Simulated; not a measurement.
Yb (Fm-3m, No. 225): the geometry given to an electronic-structure calculation, possibly off equilibrium.

Space group Fm-3m (No. 225). a = 5.490 Å, b = 5.490 Å, c = 5.490 Å, α = 90.00°, β = 90.00°, γ = 90.00°
```tsv
atom	site	symmetry	x	y	z
Yb	4a	m-3m	0.0000	0.0000	0.0000
```

### What will a dark-field STEM-like image along [221] show? Simulation: incoherent imaging, intensity Z^1.7 per atom, probe width 0.64 Å, thin sample. The probe carries 15 % of its weight in a tail 2.5 times as wide. The display is stretched by a gamma of 0.8; percentages refer to the linear signal. A slight drift was added.

The columns repeat on a centred rectangular net of 1.29 × 3.88 Å (plane group c2mm). All columns are alike (Yb). The shortest distance between visible columns is 1.29 Å in projection. Along the beam the structure repeats every 16.47 Å (by the cell; the image doesn't show it).

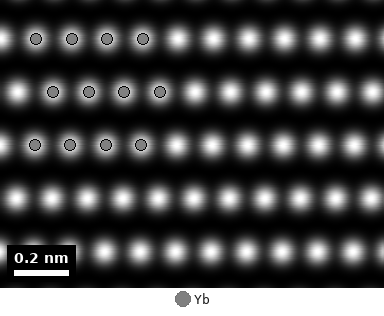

The simulated image, with the columns of the model marked in one corner.

Run time: the PBE+U single point behind this took 1.3 s of wall time on 4 threads (processor not recorded). The program was a development build.
